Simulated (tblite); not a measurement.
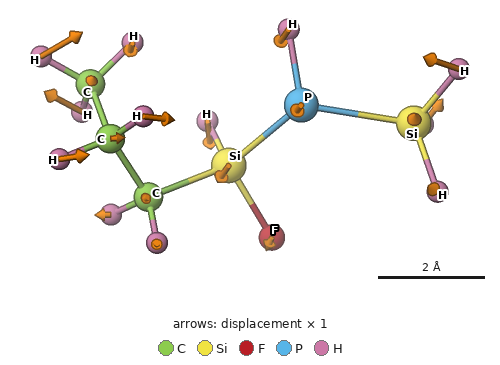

This is a relaxation of C3H12FPSi2 (charge +1, multiplicity 2). The starting structure is drawn; orange arrows show the displacements, at their true length. The two geometries are superimposed by the best rigid fit.

Style: ball-and-stick. Shown at a tilt.

The calculation used GFN2-xTB geometry optimisation, gas phase in tblite 0.8.0. 

**What did the optimiser do to the structure, and how much energy did it gain?**

The largest moves after the best rigid fit, 1.11 Å, are those of H atoms. By element the largest moves are H 1.11 Å, Si 0.66 Å, P 0.56 Å, F 0.34 Å, C 0.30 Å. Some distances before and after: P–Si 2.182 → 2.322 Å, P–Si 2.212 → 2.313 Å, H–P 1.462 → 1.384 Å, F–Si 1.678 → 1.603 Å. Bond angles that change, for instance: Si–P–Si 112.9° → 135.3°, C–Si–H 109.7° → 126.3°, C–Si–P 113.6° → 102.5°. Among other motions, groups turn about C–C by about 30°. The energy falls by 19.7 kcal/mol in 147 geometry steps. The run took 1.2 s on 1 thread of Arm Neoverse V2, on a shared host.
